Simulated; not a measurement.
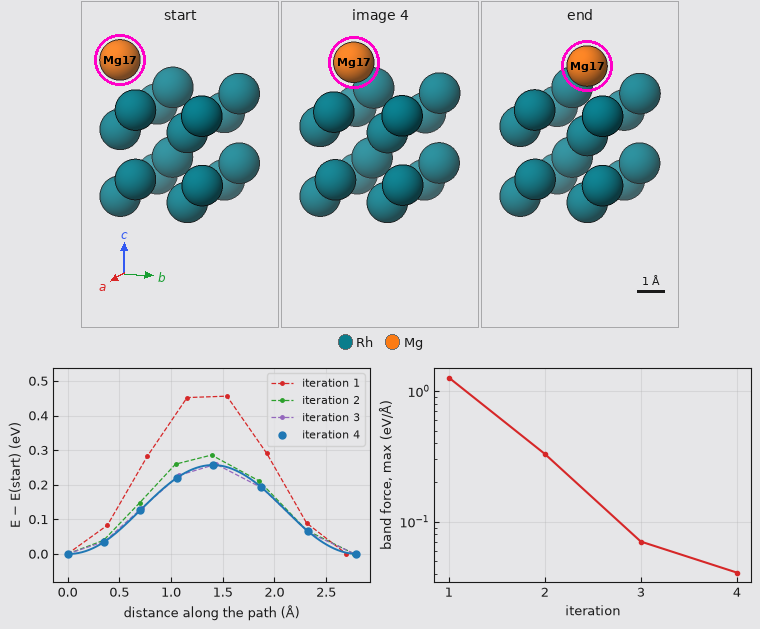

A nudged-elastic-band calculation for Mg on Rh(110) (17 atoms in the cell). Images are numbered from 0 (start) to 7 (end). The plot follows the band through its iterations. The picture is a spheres-only view of the simulation cell, with the vacuum cut short (origin moved), seen slightly off an axis. The moving atom is ringed, with any periodic copies.

These are results of DFT PBE-D3(BJ), scalar-relativistic, plane waves, PAW, not measurements. Set-up: plane-wave cutoff 420 eV; k-point mesh 2 × 3 × 1; Fermi-Dirac smearing 0.05 eV; 4 atoms held fixed; 6 movable images; climbing image from the first iteration; force threshold 0.05 eV/Å; iteration limit 30.

> Did the band converge, and can the barrier be trusted?

The run is converged, with reservations. The band converged in 4 iterations. The largest component of the band force went from 1.3 to 0.041 eV/Å. The climbing image converged on the top of the path. Its curvatures weren't checked. The first iteration put the highest image at 0.456 eV. The two ends have the same energy, and the highest point, image 4, lies 0.257 eV above the start.

Limits of the set-up: the k-point mesh may be coarse for a cell with partly filled bands; the periodic images lie only 5.4 Å apart, so the values are limited by the cell's size.

Cost: 5.2 min on 4 threads of AMD EPYC 7B13 (Zen 3) (shared host), peak memory 4.1 GiB.
